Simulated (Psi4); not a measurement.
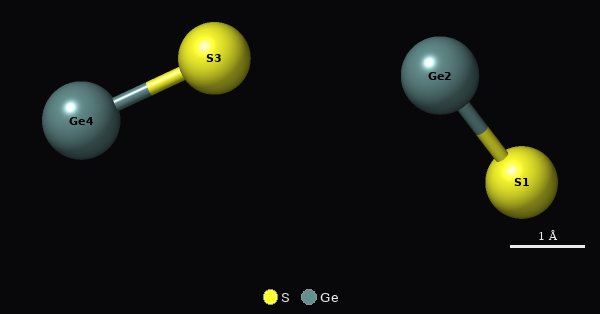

The structure as given in the input (ball-and-stick view, seen at a tilt; atoms are numbered from 1 in the order of the input). Sticks mark near contacts.

Interaction calculation of Ge2S2 (part 1 of 2)

System: Ge2S2.
Method: SAPT0/jun-cc-pV(D+d)Z, RHF (Psi4 1.11).

### What the program printed
```
=> Loading Basis Set <=

    Name: JUN-CC-PV(D+D)Z
    Role: ORBITAL
    Keyword: BASIS

   => Loading Basis Set <=

    Name: JUN-CC-PV(D+D)Z
    Role: ORBITAL
    Keyword: BASIS

  //>>>>>>>>>>>>>>>>>>>>>>>>>>>>>>>>>>>//
  //              Dimer HF             //
  //<<<<<<<<<<<<<<<<<<<<<<<<<<<<<<<<<<<//

   => Loading Basis Set <=

    Name: JUN-CC-PV(D+D)Z
    Role: ORBITAL
    Keyword: BASIS

         ---------------------------------------------------------
                                   SCF
                              RHF Reference
                        1 Threads,   1525 MiB Core
         ---------------------------------------------------------

  ==> Geometry <==

    Molecular point group: c1
    Full point group: C1

    Geometry (in Angstrom), charge = 0, multiplicity = 1:

       Center              X                  Y                   Z               Mass
    ------------   -----------------  -----------------  -----------------  -----------------
         S            0.000000000000     0.000000000000    -1.006040000000    31.972071174400
         GE           0.000000000000     0.000000000000     1.006040000000    73.921177761000
         S            2.847240000000     1.157440000000     2.300720000000    31.972071174400
         GE           4.096530000000     2.712490000000     2.564480000000    73.921177761000

  Running in c1 symmetry.

  Rotational constants: A =      0.16553  B =      0.00612  C =      0.00594 [cm^-1]
  Rotational constants: A =   4962.44934  B =    183.37745  C =    177.93986 [MHz]
  Nuclear repulsion =  530.297492413093664

  Charge       = 0
  Multiplicity = 1
  Electrons    = 96
  Nalpha       = 48
  Nbeta        = 48

  ==> Algorithm <==

  SCF Algorithm Type is DF.
  DIIS enabled.
  MOM disabled.
  Fractional occupation disabled.
  Guess Type is SAD.
  Energy threshold   = 1.00e-08
  Density threshold  = 1.00e-08
  Integral threshold = 1.00e-12

  ==> Primary Basis <==

  Basis Set: JUN-CC-PV(D+D)Z
    Blend: JUN-CC-PV(D+D)Z
    Number of shells: 48
    Number of basis functions: 116
    Number of Cartesian functions: 124
    Spherical Harmonics?: true
    Max angular momentum: 2

   => Loading Basis Set <=

    Name: DEF2-UNIVERSAL-JKFIT
    Role: JKFIT
    Keyword: DF_BASIS_SCF

  ==> Integral Setup <==

  DFHelper Memory: AOs need 0.083 GiB; user supplied 1.118 GiB.
  SCF_SUBTYPE=INCORE selected. In-core MEM_DF algorithm will be used.
  Using in-core AOs.

  ==> MemDFJK: Density-Fitted J/K Matrices <==

    J tasked:                   Yes
    K tasked:                   Yes
    wK tasked:                   No
    Memory [MiB]:              1144
    Algorithm:                 Core
    Schwarz Cutoff:           1E-12
    Mask sparsity (%):       4.5184
    Fitting Condition:        1E-10

   => Auxiliary Basis Set <=

  Basis Set: DEF2-UNIVERSAL-JKFIT
    Blend: DEF2-UNIVERSAL-JKFIT
    Number of shells: 196
    Number of basis functions: 788
    Number of Cartesian functions: 1052
    Spherical Harmonics?: true
    Max angular momentum: 5

  Minimum eigenvalue in the overlap matrix is 3.5407618812E-03.
  Reciprocal condition number of the overlap matrix is 6.8699345415E-04.
    Using symmetric orthogonalization.

  ==> Pre-Iterations <==

  SCF Guess: Superposition of Atomic Densities via on-the-fly atomic UHF (no occupation information).

   -------------------------
    Irrep   Nso     Nmo
   -------------------------
     A        116     116
   -------------------------
    Total     116     116
   -------------------------

  ==> Iterations <==

                           Total Energy        Delta E     RMS |[F,P]|

   @DF-RHF iter SAD: -4936.42778462049046   -4.93643e+03   0.00000e+00
   @DF-RHF iter   1: -4944.45009141789706   -8.02231e+00   1.34645e-02 DIIS/ADIIS
   @DF-RHF iter   2: -4945.40134065920120   -9.51249e-01   7.19959e-03 DIIS/ADIIS
   @DF-RHF iter   3: -4945.79960395622675   -3.98263e-01   1.07944e-03 DIIS/ADIIS
   @DF-RHF iter   4: -4945.81117547531812   -1.15715e-02   2.89421e-04 DIIS/ADIIS
   @DF-RHF iter   5: -4945.81241205435072   -1.23658e-03   8.09641e-05 DIIS
   @DF-RHF iter   6: -4945.81258641065506   -1.74356e-04   4.51167e-05 DIIS
   @DF-RHF iter   7: -4945.81263511657835   -4.87059e-05   2.02047e-05 DIIS
   @DF-RHF iter   8: -4945.81264385656777   -8.73999e-06   5.31871e-06 DIIS
   @DF-RHF iter   9: -4945.81264476121760   -9.04650e-07   1.41412e-06 DIIS
   @DF-RHF iter  10: -4945.81264481933795   -5.81203e-08   5.02432e-07 DIIS
   @DF-RHF iter  11: -4945.81264483410268   -1.47647e-08   2.01849e-07 DIIS
   @DF-RHF iter  12: -4945.81264483671384   -2.61116e-09   5.96460e-08 DIIS
   @DF-RHF iter  13: -4945.81264483689665   -1.82808e-10   2.07801e-08 DIIS
   @DF-RHF iter  14: -4945.81264483691666   -2.00089e-11   8.35913e-09 DIIS
  Energy and wave function converged.

  ==> Post-Iterations <==

    Orbital Energies [Eh]
    ---------------------

    Doubly Occupied:

       1A   -405.357546     2A   -405.322304     3A    -91.953920
       4A    -91.920406     5A    -52.258190     6A    -52.223102
       7A    -46.346369     8A    -46.346361     9A    -46.344599
      10A    -46.311282    11A    -46.311228    12A    -46.309473
      13A     -8.958260    14A     -8.924411    15A     -7.273036
      16A     -7.238181    17A     -6.639192    18A     -6.637291
      19A     -6.637243    20A     -6.605304    21A     -6.603549
      22A     -6.603402    23A     -5.245484    24A     -5.245432
      25A     -5.240558    26A     -5.210706    27A     -5.210555
      28A     -5.205634    29A     -1.713166    30A     -1.713166
      31A     -1.707934    32A     -1.706725    33A     -1.706651
      34A     -1.678503    35A     -1.678418    36A     -1.673053
      37A     -1.671896    38A     -1.671681    39A     -0.949996
      40A     -0.915186    41A     -0.610352    42A     -0.567846
      43A     -0.409739    44A     -0.396432    45A     -0.395084
      46A     -0.363444    47A     -0.361081    48A     -0.353006

    Virtual:

      49A     -0.006157    50A     -0.003049    51A      0.023634
      52A      0.036321    53A      0.043717    54A      0.057723
      55A      0.062480    56A      0.069776    57A      0.081889
      58A      0.087095    59A      0.090085    60A      0.118733
      61A      0.142076    62A      0.159532    63A      0.164723
      64A      0.170527    65A      0.190912    66A      0.198875
      67A      0.209673    68A      0.224401    69A      0.245840
      70A      0.277950    71A      0.457542    72A      0.475438
      73A      0.486886    74A      0.509235    75A      0.512670
      76A      0.515081    77A      0.516314    78A      0.524540
      79A      0.526937    80A      0.550760    81A      0.555771
      82A      0.567401    83A      0.575766    84A      0.582340
      85A      0.601289    86A      0.676548    87A      0.737963
      88A      0.761239    89A      0.808956    90A      0.814632
      91A      0.827982    92A      0.837133    93A      0.856829
      94A      0.873592    95A      0.880497    96A      0.902439
      97A      0.991197    98A      0.996430    99A      0.998132
     100A      1.029755   101A      1.035178   102A      1.048633
     103A      1.059846   104A      1.107973   105A      1.382755
     106A      1.406279   107A      4.895249   108A      4.896407
     109A      4.927957   110A      4.928986   111A      4.951398
     112A      4.955446   113A      4.984666   114A      4.986790
     115A      5.111576   116A      5.143097

    Final Occupation by Irrep:
              A
    DOCC [    48 ]
    NA   [    48 ]
    NB   [    48 ]

  @DF-RHF Final Energy: -4945.81264483691666

   => Energetics <=

    Nuclear Repulsion Energy =            530.2974924130936643
    One-Electron Energy =               -7946.7675219477368955
    Two-Electron Energy =                2470.6573846977257745
    Total Energy =                      -4945.8126448369166610

Computation Completed

Properties will be evaluated at   0.000000,   0.000000,   0.000000 [a0]

Properties computed using the SCF density matrix

 Multipole Moments:

 ------------------------------------------------------------------------------------
     Multipole            Electronic (a.u.)      Nuclear  (a.u.)        Total (a.u.)
 ------------------------------------------------------------------------------------

 L = 1.  Multiply by 2.5417464519 to convert [e a0] to [Debye]
 Dipole X            :       -332.7192281          333.8102935            1.0910653
 Dipole Y            :       -197.9150812          199.0235367            1.1084555
 Dipole Z            :       -253.5492523          255.0592075            1.5099553
 Magnitude           :                                                    2.1677320

 ------------------------------------------------------------------------------------

	total time  =          6 seconds =       0.10 minutes

  //>>>>>>>>>>>>>>>>>>>>>>>>>>>>>>>>>>>//
  //            Monomer A HF           //
  //<<<<<<<<<<<<<<<<<<<<<<<<<<<<<<<<<<<//

  ==> Geometry <==

    Molecular point group: c1
    Full point group: C1

    Geometry (in Angstrom), charge = 0, multiplicity = 1:

       Center              X                  Y                   Z               Mass
    ------------   -----------------  -----------------  -----------------  -----------------
         S            0.000000000000     0.000000000000    -1.006040000000    31.972071174400
         GE           0.000000000000     0.000000000000     1.006040000000    73.921177761000
      Gh(S)           2.847240000000     1.157440000000     2.300720000000    31.972071174400
      Gh(GE)          4.096530000000     2.712490000000     2.564480000000    73.921177761000

  Running in c1 symmetry.

  Rotational constants: A =      0.16553  B =      0.00612  C =      0.00594 [cm^-1]
  Rotational constants: A =   4962.44934  B =    183.37745  C =    177.93986 [MHz]
  Nuclear repulsion =  134.656043429207585

  Charge       = 0
  Multiplicity = 1
  Electrons    = 48
  Nalpha       = 24
  Nbeta        = 24

  ==> Iterations <==

                           Total Energy        Delta E     RMS |[F,P]|

   @DF-RHF iter SAD: -2468.19336769004030   -2.46819e+03   0.00000e+00
   @DF-RHF iter   1: -2472.21183885178016   -4.01847e+00   9.67431e-03 DIIS/ADIIS
   @DF-RHF iter   2: -2472.66281249381746   -4.50974e-01   5.43334e-03 DIIS/ADIIS
   @DF-RHF iter   3: -2472.89942926674257   -2.36617e-01   8.46525e-04 DIIS/ADIIS
   @DF-RHF iter   4: -2472.90632027773154   -6.89101e-03   2.18603e-04 DIIS/ADIIS
   @DF-RHF iter   5: -2472.90701117310346   -6.90895e-04   5.58320e-05 DIIS
   @DF-RHF iter   6: -2472.90710080042663   -8.96273e-05   2.87325e-05 DIIS
   @DF-RHF iter   7: -2472.90712362613704   -2.28257e-05   7.60129e-06 DIIS
   @DF-RHF iter   8: -2472.90712522308831   -1.59695e-06   1.53404e-06 DIIS
   @DF-RHF iter   9: -2472.90712526872994   -4.56416e-08   1.80766e-07 DIIS
   @DF-RHF iter  10: -2472.90712526969310   -9.63155e-10   4.51865e-08 DIIS
   @DF-RHF iter  11: -2472.90712526977723   -8.41283e-11   1.47027e-08 DIIS
   @DF-RHF iter  12: -2472.90712526978541   -8.18545e-12   6.76719e-09 DIIS
  Energy and wave function converged.

  ==> Post-Iterations <==

    Final Occupation by Irrep:
              A
    DOCC [    24 ]
    NA   [    24 ]
    NB   [    24 ]

  @DF-RHF Final Energy: -2472.90712526978541

   => Energetics <=

    Nuclear Repulsion Energy =            134.6560434292075854
    One-Electron Energy =               -3712.3254612927626113
    Two-Electron Energy =                1104.7622925937689615
    Total Energy =                      -2472.9071252697858654

Computation Completed

Properties will be evaluated at   0.000000,   0.000000,   0.000000 [a0]

Properties computed using the SCF density matrix

 Multipole Moments:

 ------------------------------------------------------------------------------------
     Multipole            Electronic (a.u.)      Nuclear  (a.u.)        Total (a.u.)
 ------------------------------------------------------------------------------------

 L = 1.  Multiply by 2.5417464519 to convert [e a0] to [Debye]
 Dipole X            :          0.0096146            0.0000000            0.0096146
 Dipole Y            :          0.0026845            0.0000000            0.0026845
 Dipole Z            :        -29.2876691           30.4182411            1.1305721
 Magnitude           :                                                    1.1306161

 ------------------------------------------------------------------------------------

	total time  =          6 seconds =       0.10 minutes

  //>>>>>>>>>>>>>>>>>>>>>>>>>>>>>>>>>>>//
  //            Monomer B HF           //
  //<<<<<<<<<<<<<<<<<<<<<<<<<<<<<<<<<<<//

  ==> Geometry <==

    Molecular point group: c1
    Full point group: C1

    Geometry (in Angstrom), charge = 0, multiplicity = 1:
```

Time and hardware: the Psi4 run behind this (4 atoms in its input) needed 25 s of wall time on one thread of Intel Xeon at 2.8 GHz (Skylake/Cascade Lake). The host was shared with other jobs.
